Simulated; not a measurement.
# Se on Mo(110): change of the work function

How does Se on the hollow site change the work function of Mo(110) as the layer fills?

Method: plane-wave DFT, PBE, built-in PAW.

## Step 1: The structure

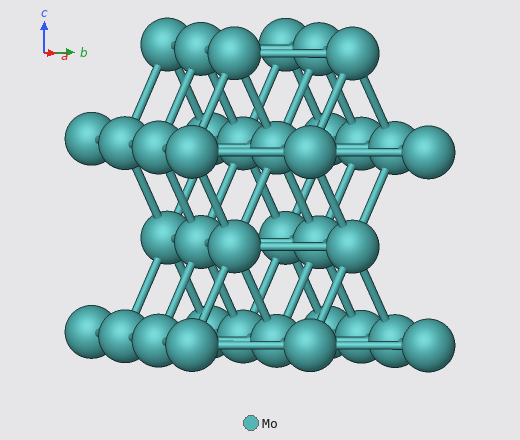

Start, viewed from the side, with the c axis up; molybdenum teal. 3×2×1 cells are drawn. Some periodic images of atoms are drawn too.

The cell holds 4 atoms: 4 Mo. Its edges and angles: a = 2.728 Å, b = 2.728 Å, c = 24.682 Å, α = 90.0°, β = 90.0°, γ = 70.5°. Vacuum lies along c.

## Step 2: The clean slab

The bare slab comes first, as the zero from which every change is counted. The two lowest layers are held at bulk places and the upper ones relax. The dipole correction removes the false field that a one-sided slab makes across the periodic vacuum, so each face gets a flat vacuum level of its own.

input.yaml reads:

```yaml
crystal:
  lattice:
    - [2.2273863607, -1.575, 0.0]
    - [2.2273863607, 1.575, 0.0]
    - [0.0, 0.0, 24.6821590822]
  atoms:
    - { symbol: Mo, position: [0.0, 0.0, 0.3646358477] }
    - { symbol: Mo, position: [0.5, 0.5, 0.4548786159] }
    - { symbol: Mo, position: [0.0, 0.0, 0.5451213841] }
    - { symbol: Mo, position: [0.5, 0.5, 0.6353641523] }
kpoints:
  mp_grid: { grid: [12, 12, 1] }
hamiltonian:
  xc: pbe
scf:
  occupations: { method: fermi_dirac, width: 0.1 }
  convergence: { dr2_threshold: 1.0e-08 }
efield:
  axis: 3
  dipole_correction: true
  ramp_position: 0.97
  ramp_width: 0.06
relax:
  f_tol: 0.02
  max_steps: 60
  constraints: [{ sites: [0, 1] }]
output:
  write_potential: true
  write_density: true
  volumetric_format: npy
```

Run with:

```sh
$ dft run input.yaml --threads 4 --pin off --max-ram 16384MiB --backend cpu --events-out ev --progress --plain --runs-dir out
```

Numbers of over 12 decimals in the logs are rounded to 6 here.

Log:

```text
Engine: dft, aarch64-unknown-linux-gnu
Pseudopotentials: kind: paw
Pseudopotential: Mo, paw, valence charge 14, recommended cutoff 420 eV (normal), Mo.paw
Functional definition: PBE
  parameter kappa = 0.804
  parameter beta = 0.066725
  exchange = pbe_x(kappa = kappa, mu = beta*pi^2/3)
  correlation = pbe_c(beta = beta)
Crystal: 4 atoms, lattice volume = 173.177 Å³
Basis set: ecut = 420 eV, 3445 PW (Γ), exchange–correlation on 40×40×360 points (8 copies of the dense FFT grid, shifted against one another)
Bands: 34, of which v1, the nominal top of the filled ones, is band 28 counted from 1 (27 counted from 0)
Symmetry: 4 space group operations
k-points: 43 of 144
Non-local potential: Mo, projectors of the file, l = 0: 3, l = 1: 2, l = 2: 2, l = 3: 1
PAW form: soft (Blöchl's): semilocal exchange-correlation on the pseudo side does not see the compensation charge
PAW one-centre angular grid: Mo, 590 points (default); XC on 64 Gauss nodes
Initial density: superposition of atomic densities (neutral atoms: chi_scale 0, normalization atom), corrected by the library's trained network
Initial wavefunctions: pseudopotential atomic-orbital guess
Functional: x = pbe(κ = 0.804, μ = 0.219515), c = pbe(β = 0.066725)
SCF iter   1: F=—  HF=-19821.647128 eV  |F-HF|=—  |Δ(HF+E_count)|=         —  Δρ=3.78e-3  dr2=1.40e-1  ethr=1.77e-3  p=-0.000 e·Å  D=-4.77e-14 V/Å  ΔV_dip=0.00 eV  dr2_dipole=1.17e-6  V_vac-E_F(+/−)=4.86/4.86 eV  ⟨swp⟩=8.9  Hψ=15645  notcnv=0  defer=5
efield: sawtooth ramp at fractional position 0.9700 (set: `efield.ramp_position`, or a place that a band, a saddle search or an elastic batch's reference lends), width 0.0600; the density the first Hamiltonian is built on has a dipole p = -0.000 e·Å; the dipole correction subtracts the counter field D = -4.77e-14 V/Å, which shifts the + side's vacuum level by +0.00 eV against the − side's; the planar-averaged density in the ramp window peaks in size at 1.4e-5 e/Å³
automatic band count: the SCF goes on with 40 bands, as 34 were too few: the levels above may hold too much charge
preconditioner: auto → LDOS  [metal: Δε(μ)=0.026 eV  Ē_g=5.170 eV  σ=0.100 eV  W_gap=0.07  n_scr=16 (ndim 8)  ℏωp=13.8 eV  f_vac=0.563  D(μ)=3.57/eV (n_scr^D=14)  β→1.0]
SCF iter   2: F=—  HF=-19821.643445 eV  |F-HF|=—  |Δ(HF+E_count)|=   3.68e-3  Δρ=1.93e-3  dr2=1.96e-2  ethr=2.50e-4  p=0.000 e·Å  D=4.94e-6 V/Å  ΔV_dip=-0.00 eV  dr2_dipole=1.04e-6  V_vac-E_F(+/−)=4.70/4.70 eV  ⟨swp⟩=2.1  Hψ=2763  notcnv=0  defer=21
SCF iter   3: F=—  HF=-19821.641432 eV  |F-HF|=—  |Δ(HF+E_count)|=   2.01e-3  Δρ=5.02e-4  dr2=1.45e-3  ethr=3.50e-5  p=0.000 e·Å  D=3.71e-6 V/Å  ΔV_dip=-0.00 eV  dr2_dipole=1.26e-7  V_vac-E_F(+/−)=4.72/4.72 eV  ⟨swp⟩=2.2  Hψ=2388  notcnv=0  defer=21
SCF iter   4: F=—  HF=-19821.641192 eV  |F-HF|=—  |Δ(HF+E_count)|=   2.41e-4  Δρ=1.36e-4  dr2=7.48e-5  ethr=2.60e-6  p=0.000 e·Å  D=1.73e-6 V/Å  ΔV_dip=-0.00 eV  dr2_dipole=3.26e-8  V_vac-E_F(+/−)=4.71/4.71 eV  ⟨swp⟩=3.0  Hψ=2598  notcnv=0  defer=21
SCF iter   5: F=—  HF=-19821.641212 eV  |F-HF|=—  |Δ(HF+E_count)|=   2.06e-5  Δρ=3.96e-5  dr2=6.14e-6  ethr=1.34e-7  p=0.000 e·Å  D=1.84e-7 V/Å  ΔV_dip=-0.00 eV  dr2_dipole=7.59e-10  V_vac-E_F(+/−)=4.70/4.70 eV  ⟨swp⟩=2.6  Hψ=2473  notcnv=0  defer=21
SCF iter   6: F=—  HF=-19821.641292 eV  |F-HF|=—  |Δ(HF+E_count)|=   7.97e-5  Δρ=1.55e-5  dr2=8.69e-7  ethr=1.10e-8  p=-0.000 e·Å  D=-9.75e-8 V/Å  ΔV_dip=0.00 eV  dr2_dipole=2.59e-12  V_vac-E_F(+/−)=4.70/4.70 eV  ⟨swp⟩=2.1  Hψ=2413  notcnv=0  defer=21
SCF iter   7: F=—  HF=-19821.641293 eV  |F-HF|=—  |Δ(HF+E_count)|=   4.78e-7  Δρ=4.02e-6  dr2=7.38e-8  ethr=1.55e-9  p=-0.000 e·Å  D=-1.25e-7 V/Å  ΔV_dip=0.00 eV  dr2_dipole=3.69e-11  V_vac-E_F(+/−)=4.69/4.69 eV  ⟨swp⟩=2.1  Hψ=2303  notcnv=0  defer=21
SCF iter   8: F=-19821.641293 eV  HF=-19821.641293 eV  |F-HF|=4.27e-9  |Δ(HF+E_count)|=   8.39e-8  Δρ=1.47e-6  dr2=6.62e-9  ethr=1.79e-11  p=-0.000 e·Å  D=-2.43e-8 V/Å  ΔV_dip=0.00 eV  dr2_dipole=1.83e-12  V_vac-E_F(+/−)=4.69/4.69 eV  ⟨swp⟩=10.7  Hψ=11440  notcnv=0
SCF 1 converged in 8 iterations: F = -19821.641293 eV  dr2 = 6.62e-9
  greatest PAW one-centre occupation: 0.998 electrons in one spin orbital (limit 2), on the Mo atom at site 0 (counted from 0), in its partial waves of l = 0
relax step   1: F+E_penalty+E_count = -19821.64129266 eV  Δ(F+E_penalty+E_count) = +0.000e0 eV  max|allowed force component| = 6.071e-1 eV/Å  Δτ_max = 0.0000 Å  (8 SCF iters, accepted)
Bands: 40, of which v1, the nominal top of the filled ones, is band 28 counted from 1 (27 counted from 0)
Initial density: handed on by an earlier stage of this run
Initial wavefunctions: those handed on with the density
iter 1 solved again at ethr=6.81e-4 eV; its pass at ethr=3.10e-3 eV (dr2=3.81e-1 eV) is discarded
SCF iter   1: F=—  HF=-19821.655302 eV  |F-HF|=—  |Δ(HF+E_count)|=         —  Δρ=9.01e-3  dr2=3.79e-1  ethr=6.81e-4  p=0.000 e·Å  D=7.11e-7 V/Å  ΔV_dip=-0.00 eV  dr2_dipole=2.16e-3  V_vac-E_F(+/−)=4.71/4.71 eV  ⟨swp⟩=1.6  Hψ=6582  notcnv=0  defer=26
efield: sawtooth ramp at fractional position 0.9700 (set: `efield.ramp_position`, or a place that a band, a saddle search or an elastic batch's reference lends), width 0.0600; the density the first Hamiltonian is built on has a dipole p = 0.000 e·Å; the dipole correction subtracts the counter field D = 7.11e-7 V/Å, which shifts the + side's vacuum level by -0.00 eV against the − side's; the planar-averaged density in the ramp window peaks in size at 3.6e-6 e/Å³
preconditioner: auto → LDOS  [metal: Δε(μ)=0.032 eV  Ē_g=5.280 eV  σ=0.100 eV  W_gap=0.08  n_scr=16 (ndim 8)  ℏωp=13.8 eV  f_vac=0.569  D(μ)=3.64/eV (n_scr^D=14)  β→1.0]
SCF iter   2: F=—  HF=-19821.637650 eV  |F-HF|=—  |Δ(HF+E_count)|=   1.77e-2  Δρ=4.01e-3  dr2=1.08e-1  ethr=6.78e-4  p=0.007 e·Å  D=7.44e-3 V/Å  ΔV_dip=-0.18 eV  dr2_dipole=1.22e-3  V_vac-E_F(+/−)=4.51/4.69 eV  ⟨swp⟩=2.3  Hψ=2710  notcnv=0  defer=26
SCF iter   3: F=—  HF=-19821.629266 eV  |F-HF|=—  |Δ(HF+E_count)|=   8.38e-3  Δρ=1.79e-3  dr2=1.82e-2  ethr=1.92e-4  p=0.006 e·Å  D=6.37e-3 V/Å  ΔV_dip=-0.16 eV  dr2_dipole=2.87e-4  V_vac-E_F(+/−)=4.55/4.71 eV  ⟨swp⟩=2.4  Hψ=3010  notcnv=0  defer=26
SCF iter   4: F=—  HF=-19821.625514 eV  |F-HF|=—  |Δ(HF+E_count)|=   3.75e-3  Δρ=4.20e-4  dr2=7.00e-4  ethr=3.26e-5  p=0.007 e·Å  D=7.29e-3 V/Å  ΔV_dip=-0.18 eV  dr2_dipole=1.75e-5  V_vac-E_F(+/−)=4.52/4.70 eV  ⟨swp⟩=3.0  Hψ=2790  notcnv=0  defer=26
[...]
SCF iter   2: F=—  HF=-19821.665870 eV  |F-HF|=—  |Δ(HF+E_count)|=   3.93e-3  Δρ=2.32e-3  dr2=4.41e-2  ethr=1.98e-4  p=0.006 e·Å  D=6.20e-3 V/Å  ΔV_dip=-0.15 eV  dr2_dipole=3.08e-3  V_vac-E_F(+/−)=4.55/4.71 eV  ⟨swp⟩=2.0  Hψ=2812  notcnv=0  defer=26
SCF iter   3: F=—  HF=-19821.662933 eV  |F-HF|=—  |Δ(HF+E_count)|=   2.94e-3  Δρ=8.29e-4  dr2=4.40e-3  ethr=7.87e-5  p=0.006 e·Å  D=6.03e-3 V/Å  ΔV_dip=-0.15 eV  dr2_dipole=6.38e-4  V_vac-E_F(+/−)=4.55/4.70 eV  ⟨swp⟩=2.0  Hψ=2291  notcnv=0  defer=26
SCF iter   4: F=—  HF=-19821.662283 eV  |F-HF|=—  |Δ(HF+E_count)|=   6.51e-4  Δρ=2.74e-4  dr2=4.17e-4  ethr=7.86e-6  p=0.005 e·Å  D=5.31e-3 V/Å  ΔV_dip=-0.13 eV  dr2_dipole=6.02e-5  V_vac-E_F(+/−)=4.57/4.70 eV  ⟨swp⟩=3.5  Hψ=3106  notcnv=0  defer=26
SCF iter   5: F=—  HF=-19821.662246 eV  |F-HF|=—  |Δ(HF+E_count)|=   3.68e-5  Δρ=7.82e-5  dr2=1.95e-5  ethr=7.45e-7  p=0.005 e·Å  D=5.03e-3 V/Å  ΔV_dip=-0.12 eV  dr2_dipole=1.51e-6  V_vac-E_F(+/−)=4.57/4.70 eV  ⟨swp⟩=2.5  Hψ=2546  notcnv=0  defer=26
SCF iter   6: F=—  HF=-19821.662253 eV  |F-HF|=—  |Δ(HF+E_count)|=   7.25e-6  Δρ=2.97e-5  dr2=1.84e-6  ethr=3.47e-8  p=0.005 e·Å  D=4.92e-3 V/Å  ΔV_dip=-0.12 eV  dr2_dipole=6.05e-9  V_vac-E_F(+/−)=4.57/4.70 eV  ⟨swp⟩=2.1  Hψ=2333  notcnv=0  defer=26
SCF iter   7: F=—  HF=-19821.662328 eV  |F-HF|=—  |Δ(HF+E_count)|=   7.45e-5  Δρ=1.27e-5  dr2=5.17e-7  ethr=3.28e-9  p=0.005 e·Å  D=4.84e-3 V/Å  ΔV_dip=-0.12 eV  dr2_dipole=2.83e-8  V_vac-E_F(+/−)=4.58/4.70 eV  ⟨swp⟩=2.1  Hψ=2436  notcnv=0  defer=26
SCF iter   8: F=—  HF=-19821.662328 eV  |F-HF|=—  |Δ(HF+E_count)|=   8.29e-8  Δρ=2.78e-6  dr2=3.22e-8  ethr=9.24e-10  p=0.005 e·Å  D=4.83e-3 V/Å  ΔV_dip=-0.12 eV  dr2_dipole=1.60e-9  V_vac-E_F(+/−)=4.58/4.70 eV  ⟨swp⟩=2.8  Hψ=3061  notcnv=0  defer=26
SCF iter   9: F=-19821.662328 eV  HF=-19821.662328 eV  |F-HF|=6.62e-9  |Δ(HF+E_count)|=   1.90e-8  Δρ=8.02e-7  dr2=1.26e-9  ethr=1.79e-11  p=0.005 e·Å  D=4.82e-3 V/Å  ΔV_dip=-0.12 eV  dr2_dipole=8.06e-15  V_vac-E_F(+/−)=4.58/4.70 eV  ⟨swp⟩=10.1  Hψ=11130  notcnv=0
SCF 3 converged in 9 iterations: F = -19821.662328 eV  dr2 = 1.26e-9
relax step   3: F+E_penalty+E_count = -19821.66232783 eV  Δ(F+E_penalty+E_count) = -2.104e-2 eV  max|allowed force component| = 1.718e-1 eV/Å  Δτ_max = 0.0695 Å  (9 SCF iters, accepted)
SCF iter   1: F=—  HF=-19821.663916 eV  |F-HF|=—  |Δ(HF+E_count)|=         —  Δρ=8.39e-4  dr2=3.50e-3  ethr=6.23e-5  p=0.005 e·Å  D=4.82e-3 V/Å  ΔV_dip=-0.12 eV  dr2_dipole=1.17e-4  V_vac-E_F(+/−)=4.57/4.69 eV  ⟨swp⟩=2.4  Hψ=3395  notcnv=0  defer=26
efield: sawtooth ramp at fractional position 0.9700 (set: `efield.ramp_position`, or a place that a band, a saddle search or an elastic batch's reference lends), width 0.0600; the density the first Hamiltonian is built on has a dipole p = 0.005 e·Å; the dipole correction subtracts the counter field D = 4.82e-3 V/Å, which shifts the + side's vacuum level by -0.12 eV against the − side's; the planar-averaged density in the ramp window peaks in size at 4.2e-6 e/Å³
preconditioner: auto → LDOS  [metal: Δε(μ)=0.010 eV  Ē_g=5.198 eV  σ=0.100 eV  W_gap=0.02  n_scr=16 (ndim 8)  ℏωp=13.8 eV  f_vac=0.567  D(μ)=3.47/eV (n_scr^D=14)  β→1.0]
SCF iter   2: F=—  HF=-19821.663778 eV  |F-HF|=—  |Δ(HF+E_count)|=   1.38e-4  Δρ=4.26e-4  dr2=1.37e-3  ethr=6.24e-6  p=0.004 e·Å  D=4.06e-3 V/Å  ΔV_dip=-0.10 eV  dr2_dipole=2.10e-5  V_vac-E_F(+/−)=4.60/4.70 eV  ⟨swp⟩=2.0  Hψ=2569  notcnv=0  defer=26
SCF iter   3: F=—  HF=-19821.663680 eV  |F-HF|=—  |Δ(HF+E_count)|=   9.75e-5  Δρ=1.70e-4  dr2=1.67e-4  ethr=2.44e-6  p=0.004 e·Å  D=4.18e-3 V/Å  ΔV_dip=-0.10 eV  dr2_dipole=3.14e-6  V_vac-E_F(+/−)=4.59/4.69 eV  ⟨swp⟩=2.0  Hψ=2242  notcnv=0  defer=26
SCF iter   4: F=—  HF=-19821.663648 eV  |F-HF|=—  |Δ(HF+E_count)|=   3.23e-5  Δρ=4.02e-5  dr2=5.53e-6  ethr=2.98e-7  p=0.004 e·Å  D=4.07e-3 V/Å  ΔV_dip=-0.10 eV  dr2_dipole=5.62e-7  V_vac-E_F(+/−)=4.60/4.70 eV  ⟨swp⟩=3.4  Hψ=3040  notcnv=0  defer=26
SCF iter   5: F=—  HF=-19821.663725 eV  |F-HF|=—  |Δ(HF+E_count)|=   7.67e-5  Δρ=1.23e-5  dr2=5.71e-7  ethr=9.88e-9  p=0.004 e·Å  D=3.99e-3 V/Å  ΔV_dip=-0.10 eV  dr2_dipole=4.19e-8  V_vac-E_F(+/−)=4.60/4.70 eV  ⟨swp⟩=2.7  Hψ=2627  notcnv=0  defer=26
SCF iter   6: F=—  HF=-19821.663725 eV  |F-HF|=—  |Δ(HF+E_count)|=   2.10e-7  Δρ=3.79e-6  dr2=5.79e-8  ethr=1.02e-9  p=0.004 e·Å  D=3.95e-3 V/Å  ΔV_dip=-0.10 eV  dr2_dipole=2.24e-9  V_vac-E_F(+/−)=4.60/4.70 eV  ⟨swp⟩=2.3  Hψ=2351  notcnv=0  defer=26
SCF iter   7: F=-19821.663725 eV  HF=-19821.663725 eV  |F-HF|=3.88e-9  |Δ(HF+E_count)|=   3.93e-8  Δρ=1.56e-6  dr2=8.52e-9  ethr=1.79e-11  p=0.004 e·Å  D=3.94e-3 V/Å  ΔV_dip=-0.10 eV  dr2_dipole=2.54e-10  V_vac-E_F(+/−)=4.60/4.70 eV  ⟨swp⟩=10.8  Hψ=11535  notcnv=0
SCF 4 converged in 7 iterations: F = -19821.663725 eV  dr2 = 8.52e-9
relax step   4: F+E_penalty+E_count = -19821.66372504 eV  Δ(F+E_penalty+E_count) = -1.397e-3 eV  max|allowed force component| = 6.160e-3 eV/Å  Δτ_max = 0.0105 Å  (7 SCF iters, accepted)
NSCF: frozen V_eff on 43 k-points
the band table was solved once a step of the walk had ended and its energy, with any forces and stress, was formed, with the checks that follow a solve (8320 applications of the Hamiltonian). They found nothing against the state; the energy, forces and stress were not computed again (output.eigenvalues in the input reference)
SCF converged after 7 iterations
Free energy (F): -19821.663725 eV
Harris-Foulkes:  -19821.663725 eV  (|F-HF|=3.88e-9)
Internal energy: -19821.546906 eV  (E = F + TS)
E sigma→0 (E₀):  -19821.605316 eV
Entropy (-TS):   -0.116819 eV (-29.205 meV/atom)
Fermi energy:    4.749028 eV
Dipole field:    D = 0.003959 V/Å  (p = 0.003789 e·Å, saw-weighted, corrected)
Work function:   Φ+ = 4.5981 eV   Φ− = 4.6959 eV
Levels:          The Fermi level and band energies are counted from a zero that moves with the ramp; work functions are not
--- Per-component energies (eV) ---
  E_band       = -1128.803101
  E_kinetic    = 1758.636077
  E_local      = -73076.344926  (includes V_loc(G=0)·N_el)
  E_nonlocal   = 573.008626
  E_hartree    = 35551.714988
  E_xc         = -730.509318
  E_vxc        = -911.323818  (∫ρ·V_xc dr)
  E_paw        = -12805.328642  (= ΣΔE_a)
  E_vpaw       = -576.218629  (= ΣTr[D̂ρ^β])
  E_aug_tail   = 0.000170  (compensation charges beyond the density's cutoff)
  E_efield     = 0.000007  (sawtooth field / dipole correction)
  E_vefield    = 0.002053  (∫n·V_field dr)
  E_ewald      = 28907.276112
  E_smearing   = -0.116819  (= −TS)
  E_closure    = -0.000000  (closes the sum)
  Σ components = -19821.663725   (vs F -19821.663725, Δ=0.00e0)
--- Forces (eV/Å), atoms counted from 1 ---
  atom   1  Mo     0.00000000     0.00000000     0.48968382
  atom   2  Mo     0.00000000    -0.00000000    -0.48732685
  atom   3  Mo     0.00000000    -0.00000000    -0.00615989
  atom   4  Mo     0.00000000     0.00000000     0.00374740
  max |Σ_I F_I| component: 5.55e-5 eV/Å
--- Band table (eV; the first three rows and the last of 43) ---
  k-point 0: bands = [... 24 lower, 3.2679, 3.3587, 3.5222, 3.7666, 4.8655, 5.1015, 5.8499, 5.9160, ... 8 higher]
  k-point 1: bands = [... 24 lower, 3.1262, 3.2374, 3.5562, 3.9741, 4.5550, 5.1890, 5.4643, 5.7715, ... 8 higher]
  k-point 2: bands = [... 24 lower, 2.9540, 3.0742, 3.7021, 3.9784, 4.4501, 4.6794, 5.6510, 5.7078, ... 8 higher]
  k-point 42: bands = [... 24 lower, 3.2412, 5.2680, 5.2859, 5.5507, 5.7353, 6.1980, 7.4154, 7.7054, ... 8 higher]
--- Relaxed structure (4 steps of the walk, 3 accepted, 0 SCFs on fresh bases) ---
  F+E_penalty+E_count = -19821.66372504 eV   max|allowed force component| = 6.160e-3 eV/Å
  atoms:
    - { symbol: Mo, position: [0.0, 0.0, 0.364636] }
    - { symbol: Mo, position: [0.500000, 0.500000, 0.454879] }
    - { symbol: Mo, position: [-3.9180990042764115e-19, 3.9180990042764115e-19, 0.546022] }
    - { symbol: Mo, position: [0.500000, 0.500000, 0.632974] }
```

Wall time 25 s (4 threads of Arm Neoverse V1, shared host); peak memory 0.58 GiB; 97 s of CPU time.

Step by step:

```tsv
step	energy less that of the first step (eV)	largest force component (eV/Å)
1	0.0000	0.6071
2	0.0156	0.8030
3	-0.0210	0.1718
4	-0.0224	0.0062
```

Relaxation step 2 was tried and not accepted.

Forces are held to the 4 operations that the run works with; a distortion that breaks them can't arise in this run.

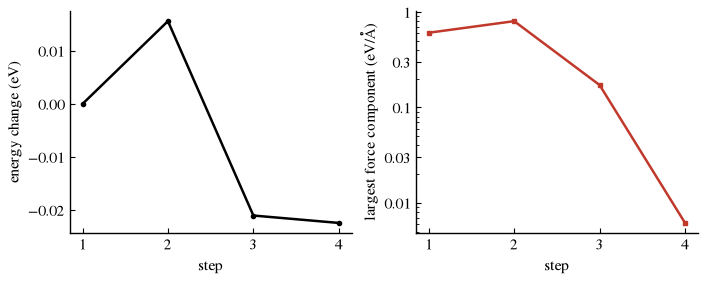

Energy and largest force along the relaxation.

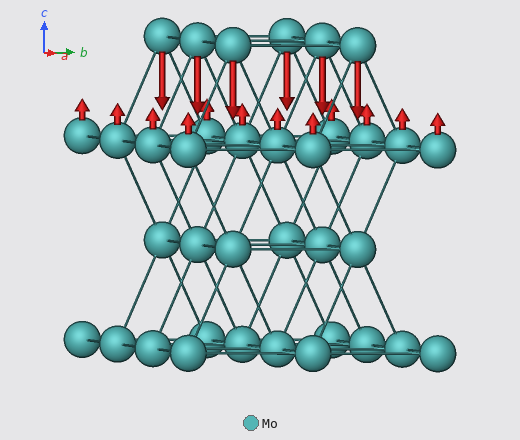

Displacements in the relaxation, exaggerated; the longest in the cell stands for 0.06 Å. 3×2×1 cells are drawn. Some periodic images of atoms are drawn too.

The atoms that moved most (Å):

```tsv
atom	dx	dy	dz	length
Mo4	0.000	0.000	-0.059	0.059
Mo3	0.000	0.000	0.022	0.022
```

The relaxed structure:

```xyz
4
Lattice="2.2274 -1.5750 0.0000 2.2274 1.5750 0.0000 0.0000 0.0000 24.6822" Properties=species:S:1:pos:R:3
Mo    0.0000    0.0000    9.0000
Mo    2.2274    0.0000   11.2274
Mo    0.0000    0.0000   13.4770
Mo    2.2274    0.0000   15.6232
```

This step gave:

```yaml
energy_at_zero_smearing: -19821.6053 eV
work_function_upper_face: 4.598 eV
work_function_lower_face: 4.696 eV
dipole_along_the_normal: 0.003789 e·Å
step_between_the_vacuum_levels: -0.09771 eV
```

Running mean over 2.227 Å of the planar mean; the ramp of the sawtooth is left out. Electron's electrostatic potential energy less the Fermi level against z:

```tsv
z (Å)	electron's electrostatic potential energy less the Fermi level (eV)
4	4.69
5	4.68
6	4.55
7	3.21
8	-5.98
9	-12.4
10	-12.7
11	-12.9
12	-12.7
13	-12.8
14	-13.4
15	-13.3
16	-11.5
17	-1.49
18	3.99
19	4.54
20	4.59
21	4.60
```

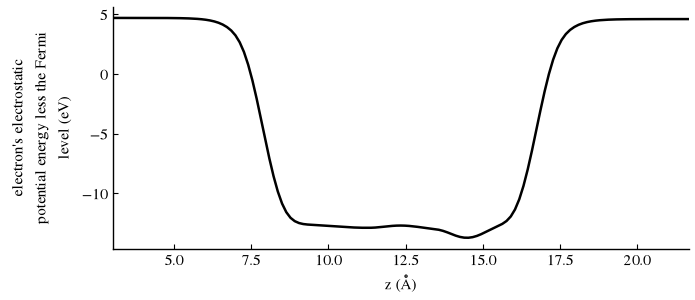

Electron's electrostatic potential energy less the Fermi level, plotted against z.

The relaxation took 4 steps and lowered the energy by 0.022 eV; the largest force on the free atoms ends at 0.0062 eV/Å.

The work function of the upper face is 4.60 eV.

(Part 1 of 4 ends here.)

[Logs are printed without paths, hosts, clocks, repeated set-up lines and the standing remarks that a program may print on its own settings, such as how far it seeks lower states.]

[Hosts, paths, dates, database ids (printed as entryN), source tags and the programs' standing remarks are cut or masked in the printed files.]

[Maps of the electrostatic potential energy from the program leave out the sawtooth potential of an applied field or a dipole correction, so their vacuum need not be flat; planar profiles and work functions include it.]
